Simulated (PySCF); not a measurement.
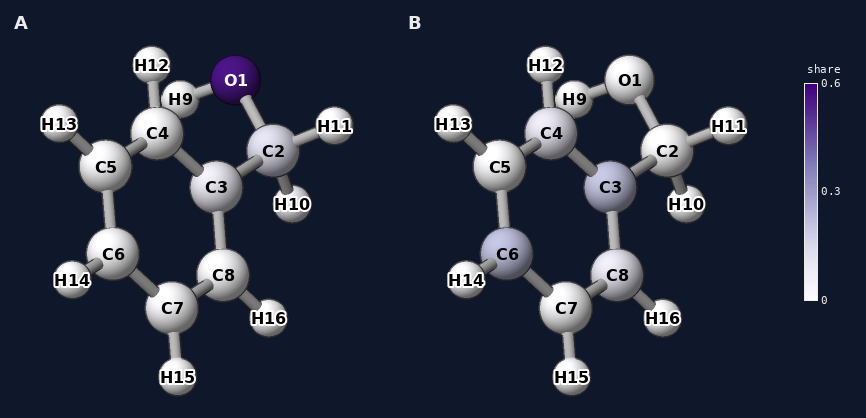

Each panel colours the atoms by their Löwdin share in one orbital (up to four of the largest shares; other atoms are shown as zero). Computed geometry: PBE0-D3(BJ)/def2-SVP optimisation. No frequency run is at hand to confirm it as a minimum. Level of theory: PBE0/def2-SVPD in chloroform (IEF-PCM) (PySCF 2.14.0).

> The panels show the HOMO−2, HOMO, in some order. Which is which?

A: HOMO−2, −8.29 eV; O1 0.56, C2 0.13, C3 0.09, H10 0.06
B: HOMO, −7.11 eV; C6 0.21, C3 0.21, C4 0.10, C8 0.10

Timing: the TDDFT PBE0/def2-SVPD run behind this (16 atoms in its input) took 24 s of wall time on one thread of Intel Xeon 6975P-C, with a peak memory of 0.98 GiB. The host was shared with other jobs, which can slow a run.
